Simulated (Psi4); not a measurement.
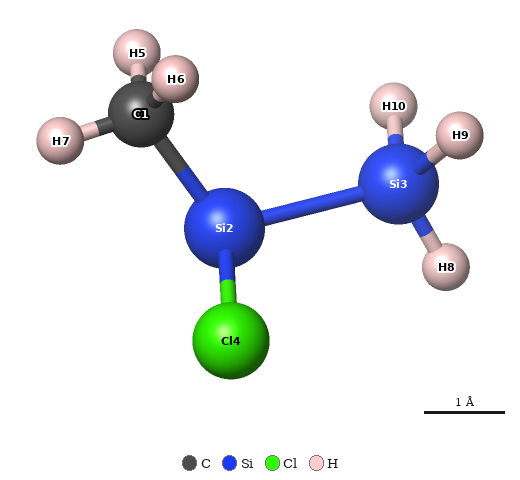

Fig. 1: The structure (ball-and-stick view, seen at a tilt; atoms are numbered from 1 in the order of the input).

# Single-point calculation, with input and output: CH$_{6}$ClSi$_{2}$ (part 1 of 2)

- system: CH$_{6}$ClSi$_{2}$, multiplicity 2, SMILES C[Si]([SiH3])Cl
- method: MP2/def2-TZVP, UHF (Psi4 1.11)

## Input (run.py)
```python
import psi4

psi4.set_memory('1600 MB')
psi4.set_num_threads(1)
psi4.core.set_output_file('psi4.out', False)

with open('ch6clsi2.xyz') as f:
    atoms = ''.join(f.readlines()[2:])
mol = psi4.geometry('0 2\n' + atoms + 'symmetry c1')

psi4.set_options({
    'basis': 'def2-TZVP',
    'reference': 'uhf',
    'num_frozen_docc': 16,
})

psi4.set_options({'reference': 'uhf', 'stability_analysis': 'follow', 'max_attempts': 5})
psi4.energy('scf')
psi4.set_options({'stability_analysis': 'none', 'guess': 'read', 'guess_mix': False})

energy_value, wavefunction = psi4.energy('mp2', molecule=mol, return_wfn=True)
print(f'mp2 energy: {energy_value:.10f} Eh')
for k, v in sorted(psi4.core.scalar_variables().items()):
    print(f'{k:45s} {v:18.10f}')
```

## File ch6clsi2.xyz
```
10
CH6ClSi2
C     -0.782056     1.156684    -0.776247
Si    -0.357856    -0.666616    -0.762647
Si     1.289044    -1.293116     0.774153
Cl    -2.087556    -1.731816    -0.347247
H      0.114244     1.746984    -0.982247
H     -1.187956     1.461584     0.192453
H     -1.526056     1.372884    -1.545547
H      1.490500    -2.535600     0.676400
H      0.906944    -0.970116     2.177853
H      2.543744    -0.565016     0.440553
```

Hardware: 1 thread of Intel Xeon @ 2.50GHz (Skylake/Cascade Lake), 176 GiB of memory available, shared host.

Command:
```bash
python run.py
```

## What the program printed
```
=> Loading Basis Set <=

    Name: DEF2-TZVP
    Role: ORBITAL
    Keyword: BASIS

         ---------------------------------------------------------
                                   SCF
                              UHF Reference
                        1 Threads,   1525 MiB Core
         ---------------------------------------------------------

  ==> Geometry <==

    Molecular point group: c1
    Full point group: C1

    Geometry (in Angstrom), charge = 0, multiplicity = 2:

       Center              X                  Y                   Z               Mass
    ------------   -----------------  -----------------  -----------------  -----------------
         C           -0.286756737021     2.083473861746    -0.591159530914    12.000000000000
         SI           0.137443262979     0.260173861746    -0.577559530914    27.976926534650
         SI           1.784343262979    -0.366326138254     0.959240469086    27.976926534650
         CL          -1.592256737021    -0.805026138254    -0.162159530914    34.968852682000
         H            0.609543262979     2.673773861746    -0.797159530914     1.007825032230
         H           -0.692656737021     2.388373861746     0.377540469086     1.007825032230
         H           -1.030756737021     2.299673861746    -1.360459530914     1.007825032230
         H            1.985799262979    -1.608810138254     0.861487469086     1.007825032230
         H            1.402243262979    -0.043326138254     2.362940469086     1.007825032230
         H            3.039043262979     0.361773861746     0.625640469086     1.007825032230

  Running in c1 symmetry.

  Rotational constants: A =      0.13310  B =      0.07219  C =      0.05035 [cm^-1]
  Rotational constants: A =   3990.21002  B =   2164.32940  C =   1509.54894 [MHz]
  Nuclear repulsion =  258.514133728668014

  Charge       = 0
  Multiplicity = 2
  Electrons    = 57
  Nalpha       = 29
  Nbeta        = 28

  ==> Algorithm <==

  SCF Algorithm Type is DF.
  DIIS enabled.
  MOM disabled.
  Fractional occupation disabled.
  Guess Type is SAD.
  Energy threshold   = 1.00e-06
  Density threshold  = 1.00e-06
  Integral threshold = 1.00e-12

  ==> Primary Basis <==

  Basis Set: DEF2-TZVP
    Blend: DEF2-TZVP
    Number of shells: 74
    Number of basis functions: 178
    Number of Cartesian functions: 198
    Spherical Harmonics?: true
    Max angular momentum: 3

   => Loading Basis Set <=

    Name: (DEF2-TZVP AUX)
    Role: JKFIT
    Keyword: DF_BASIS_SCF

  ==> Integral Setup <==

  DFHelper Memory: AOs need 0.136 GiB; user supplied 1.118 GiB.
  SCF_SUBTYPE=INCORE selected. In-core MEM_DF algorithm will be used.
  Using in-core AOs.

  ==> MemDFJK: Density-Fitted J/K Matrices <==

    J tasked:                   Yes
    K tasked:                   Yes
    wK tasked:                   No
    Memory [MiB]:              1144
    Algorithm:                 Core
    Schwarz Cutoff:           1E-12
    Mask sparsity (%):       4.9236
    Fitting Condition:        1E-10

   => Auxiliary Basis Set <=

  Basis Set: (DEF2-TZVP AUX)
    Blend: DEF2-UNIVERSAL-JKFIT
    Number of shells: 175
    Number of basis functions: 567
    Number of Cartesian functions: 674
    Spherical Harmonics?: true
    Max angular momentum: 4

  Minimum eigenvalue in the overlap matrix is 1.0040890195E-03.
  Reciprocal condition number of the overlap matrix is 1.4322397868E-04.
    Using symmetric orthogonalization.

  ==> Pre-Iterations <==

  SCF Guess: Superposition of Atomic Densities via on-the-fly atomic UHF (no occupation information).

   -------------------------
    Irrep   Nso     Nmo
   -------------------------
     A        178     178
   -------------------------
    Total     178     178
   -------------------------

  ==> Iterations <==

                           Total Energy        Delta E     RMS |[F,P]|

   @DF-UHF iter SAD: -1078.14247162936363   -1.07814e+03   0.00000e+00
   @DF-UHF iter   1: -1078.65357358523534   -5.11102e-01   2.47043e-03 ADIIS/DIIS
   @DF-UHF iter   2: -1078.75504679893834   -1.01473e-01   9.72764e-04 ADIIS/DIIS
   @DF-UHF iter   3: -1078.77262284091262   -1.75760e-02   2.49568e-04 ADIIS/DIIS
   @DF-UHF iter   4: -1078.77573056126380   -3.10772e-03   7.79445e-05 DIIS
   @DF-UHF iter   5: -1078.77601274163931   -2.82180e-04   2.37217e-05 DIIS
   @DF-UHF iter   6: -1078.77605380200430   -4.10604e-05   9.18510e-06 DIIS
   @DF-UHF iter   7: -1078.77606071907007   -6.91707e-06   4.07227e-06 DIIS
   @DF-UHF iter   8: -1078.77606219179825   -1.47273e-06   1.68969e-06 DIIS
   @DF-UHF iter   9: -1078.77606245166180   -2.59864e-07   7.02791e-07 DIIS
  Energy and wave function converged.

    Wavefunction stable under totally symmetric rotations.
    Lowest totally symmetric eigenvalue: 0.149100
    Lowest UHF->UHF stability eigenvalues:
       A 0.149100

    Stability analysis over.

  ==> Post-Iterations <==

   @Spin Contamination Metric:   9.091931213E-03
   @S^2 Expected:                7.500000000E-01
   @S^2 Observed:                7.590919312E-01
   @S   Expected:                5.000000000E-01
   @S   Observed:                5.000000000E-01

    Orbital Energies [Eh]
    ---------------------

    Alpha Occupied:

       1A   -104.819670     2A    -68.808620     3A    -68.757059
       4A    -11.222924     5A    -10.549334     6A     -8.016708
       7A     -8.015219     8A     -8.014778     9A     -6.156943
      10A     -6.115204    11A     -4.269064    12A     -4.260219
      13A     -4.258928    14A     -4.222444    15A     -4.220469
      16A     -4.219588    17A     -1.092682    18A     -0.961452
      19A     -0.761258    20A     -0.654629    21A     -0.578798
      22A     -0.577476    23A     -0.522726    24A     -0.502494
      25A     -0.493690    26A     -0.482700    27A     -0.474393
      28A     -0.410188    29A     -0.316300

    Alpha Virtual:

      30A      0.108892    31A      0.114280    32A      0.132246
      33A      0.154090    34A      0.161567    35A      0.182739
      36A      0.202896    37A      0.204933    38A      0.224620
      39A      0.253182    40A      0.259730    41A      0.265924
      42A      0.284167    43A      0.304446    44A      0.316790
      45A      0.327651    46A      0.347568    47A      0.349474
      48A      0.369007    49A      0.384092    50A      0.389042
      51A      0.415147    52A      0.442078    53A      0.460766
      54A      0.481926    55A      0.504396    56A      0.507466
      57A      0.519324    58A      0.552523    59A      0.575594
      60A      0.600281    61A      0.609645    62A      0.617858
      63A      0.629670    64A      0.653421    65A      0.676124
      66A      0.696387    67A      0.735255    68A      0.744734
      69A      0.777919    70A      0.805088    71A      0.806491
      72A      0.835544    73A      0.867935    74A      0.922729
      75A      1.011935    76A      1.038291    77A      1.077371
      78A      1.097099    79A      1.105323    80A      1.120583
      81A      1.172551    82A      1.173817    83A      1.205284
      84A      1.220081    85A      1.245503    86A      1.256729
      87A      1.272085    88A      1.280308    89A      1.306603
      90A      1.317203    91A      1.318745    92A      1.351287
      93A      1.371770    94A      1.404247    95A      1.406589
      96A      1.425238    97A      1.440852    98A      1.477820
      99A      1.508664   100A      1.560856   101A      1.566735
     102A      1.589380   103A      1.631005   104A      1.663725
     105A      1.689592   106A      1.738580   107A      1.777982
     108A      1.808376   109A      1.817557   110A      1.861798
     111A      1.868744   112A      1.881946   113A      1.916245
     114A      2.079012   115A      2.120583   116A      2.135942
     117A      2.150664   118A      2.192550   119A      2.201559
     120A      2.217806   121A      2.229320   122A      2.236616
     123A      2.246071   124A      2.262132   125A      2.304009
     126A      2.326842   127A      2.344726   128A      2.390706
     129A      2.418572   130A      2.422597   131A      2.436645
     132A      2.490368   133A      2.507505   134A      2.576062
     135A      2.600902   136A      2.620808   137A      2.636326
     138A      2.648114   139A      2.665511   140A      2.691258
     141A      2.699196   142A      2.715704   143A      2.741193
     144A      2.832631   145A      2.864052   146A      2.881612
     147A      2.933141   148A      2.971740   149A      3.004055
     150A      3.156944   151A      3.165740   152A      3.234477
     153A      3.371111   154A      3.473290   155A      3.479364
     156A      3.615169   157A      3.632912   158A      3.658555
     159A      3.662621   160A      3.892101   161A      3.899467
     162A      3.906768   163A      4.592882   164A      4.611379
     165A      4.744442   166A      6.672043   167A      6.773817
     168A      6.852792   169A      6.883810   170A      6.973540
     171A      7.053353   172A     11.150528   173A     11.386710
     174A     11.522009   175A     11.550415   176A     12.002764
     177A     23.288599   178A     25.731581

    Beta Occupied:

       1A   -104.818794     2A    -68.802487     3A    -68.756533
       4A    -11.222227     5A    -10.548469     6A     -8.015242
       7A     -8.014311     8A     -8.012931     9A     -6.148431
      10A     -6.114401    11A     -4.256386    12A     -4.255258
      13A     -4.246497    14A     -4.221649    15A     -4.219523
      16A     -4.218877    17A     -1.085873    18A     -0.955979
      19A     -0.751801    20A     -0.622984    21A     -0.575364
      22A     -0.568387    23A     -0.519243    24A     -0.495526
      25A     -0.485184    26A     -0.474847    27A     -0.461454
      28A     -0.397607

    Beta Virtual:

      29A      0.043970    30A      0.118622    31A      0.130652
      32A      0.137946    33A      0.162776    34A      0.172383
      35A      0.187240    36A      0.206714    37A      0.208573
      38A      0.239526    39A      0.264217    40A      0.269472
      41A      0.280050    42A      0.294400    43A      0.308986
      44A      0.322031    45A      0.346230    46A      0.353033
      47A      0.372971    48A      0.376910    49A      0.394120
      50A      0.405624    51A      0.427361    52A      0.445124
      53A      0.465675    54A      0.487709    55A      0.508747
      56A      0.516069    57A      0.534285    58A      0.558760
      59A      0.584202    60A      0.605027    61A      0.617350
      62A      0.621229    63A      0.636187    64A      0.662725
      65A      0.685794    66A      0.704322    67A      0.743930
      68A      0.754302    69A      0.784416    70A      0.808862
      71A      0.817033    72A      0.847670    73A      0.875050
      74A      0.930722    75A      1.022283    76A      1.043325
      77A      1.082869    78A      1.103272    79A      1.115164
      80A      1.123520    81A      1.180162    82A      1.183885
      83A      1.212413    84A      1.229106    85A      1.252277
      86A      1.264424    87A      1.277504    88A      1.288270
      89A      1.313292    90A      1.319606    91A      1.326792
      92A      1.360653    93A      1.382584    94A      1.413842
      95A      1.414476    96A      1.436483    97A      1.453035
      98A      1.486067    99A      1.524446   100A      1.570301
     101A      1.581432   102A      1.593952   103A      1.635119
     104A      1.666928   105A      1.701739   106A      1.740193
     107A      1.781838   108A      1.811425   109A      1.828899
     110A      1.863977   111A      1.871410   112A      1.889632
     113A      1.923661   114A      2.083429   115A      2.122684
     116A      2.137780   117A      2.152135   118A      2.193985
     119A      2.203530   120A      2.219416   121A      2.232003
     122A      2.238675   123A      2.247619   124A      2.263241
     125A      2.306433   126A      2.329383   127A      2.346134
     128A      2.391265   129A      2.420895   130A      2.424960
     131A      2.437796   132A      2.493686   133A      2.509990
     134A      2.580690   135A      2.601803   136A      2.622160
     137A      2.637693   138A      2.650217   139A      2.666916
     140A      2.692852   141A      2.700544   142A      2.719217
     143A      2.743401   144A      2.836260   145A      2.865185
     146A      2.883003   147A      2.934036   148A      2.973433
     149A      3.004864   150A      3.158132   151A      3.167163
     152A      3.236124   153A      3.371152   154A      3.474392
     155A      3.480438   156A      3.616895   157A      3.634635
     158A      3.659013   159A      3.663705   160A      3.893282
     161A      3.900558   162A      3.907469   163A      4.594160
     164A      4.611853   165A      4.745084   166A      6.690889
     167A      6.774599   168A      6.853758   169A      6.886498
     170A      6.976519   171A      7.056644   172A     11.157478
     173A     11.388759   174A     11.524598   175A     11.550880
     176A     12.005324   177A     23.289181   178A     25.732785

    Final Occupation by Irrep:
              A
    DOCC [    28 ]
    SOCC [     1 ]
    NA   [    29 ]
    NB   [    28 ]

  @DF-UHF Final Energy: -1078.77606245166180

   => Energetics <=

    Nuclear Repulsion Energy =            258.5141337286680141
    One-Electron Energy =               -2007.5579010370752258
    Two-Electron Energy =                 670.2677048567453539
    Total Energy =                      -1078.7760624516618009

  UHF NO Occupations:
  HONO-2 :   27  A 1.9995886
  HONO-1 :   28  A 1.9963299
  HONO-0 :   29  A 1.0000000
  LUNO+0 :   30  A 0.0036701
  LUNO+1 :   31  A 0.0004114
  LUNO+2 :   32  A 0.0001842
  LUNO+3 :   33  A 0.0001063

Computation Completed

Properties will be evaluated at   0.000000,   0.000000,   0.000000 [a0]

Properties computed using the SCF density matrix

 Multipole Moments:

 ------------------------------------------------------------------------------------
     Multipole            Electronic (a.u.)      Nuclear  (a.u.)        Total (a.u.)
 ------------------------------------------------------------------------------------

 L = 1.  Multiply by 2.5417464519 to convert [e a0] to [Debye]
 Dipole X            :         -6.0309913            6.4804794            0.4494880
 Dipole Y            :         -5.9266767            6.4264410            0.4997643
 Dipole Z            :         -2.1741949            2.0973196           -0.0768753
 Magnitude           :                                                    0.6765453

 ------------------------------------------------------------------------------------

	total time  =         13 seconds =       0.22 minutes

    SCF Algorithm Type (re)set to DF.

   => Loading Basis Set <=

    Name: DEF2-TZVP
    Role: ORBITAL
    Keyword: BASIS

         ---------------------------------------------------------
                                   SCF
                              UHF Reference
                        1 Threads,   1525 MiB Core
         ---------------------------------------------------------

  ==> Geometry <==

    Molecular point group: c1
    Full point group: C1

    Geometry (in Angstrom), charge = 0, multiplicity = 2:
```

Cost: the Psi4 run behind this (10 atoms in its input) took 19 s of wall time on one thread of Intel Xeon Platinum 8259CL (Skylake/Cascade Lake). The machine was shared with other jobs.
